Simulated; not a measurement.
# Al/LiF/Pt, plane by plane

A film of LiF between Al and Pt, with empty space beyond the electrodes. The atoms were relaxed with PBE.

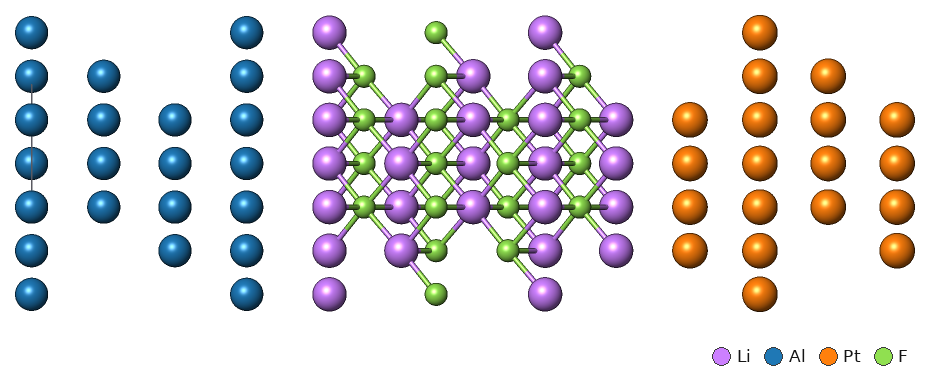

LiF has the rock-salt structure here. Left to right the picture shows four planes of Al, nine planes that each hold Li or F, and four planes of Pt. From its first to its last plane the LiF film measures 9.39 Å. Next to it the electrodes' nearest planes stand 2.71 Å away on the left and 2.42 Å on the right. To share one net in the plane, the materials are stretched (+) or compressed (−) along the interface: LiF by −0.7 % and Pt by +1.8 %.

```
plane  atoms  distance to the next (Å)
    1   1 Al                      2.36
    2   1 Al                      2.33
    3   1 Al                      2.35
    4   1 Al                      2.71
    5   1 Li                      1.13
    6    1 F                      1.22
    7   1 Li                      1.14
    8    1 F                      1.22
    9   1 Li                      1.14
   10    1 F                      1.21
   11   1 Li                      1.13
   12    1 F                      1.19
   13   1 Li                      2.42
   14   1 Pt                      2.29
   15   1 Pt                      2.24
   16   1 Pt                      2.26
   17   1 Pt
```

Run time: 54 s on 4 threads of Arm Neoverse V1, shared host (relaxation of atoms, PBE, Li5Al4Pt4F4, 17 atoms, k-mesh 12×12×1, cutoff 420 eV).
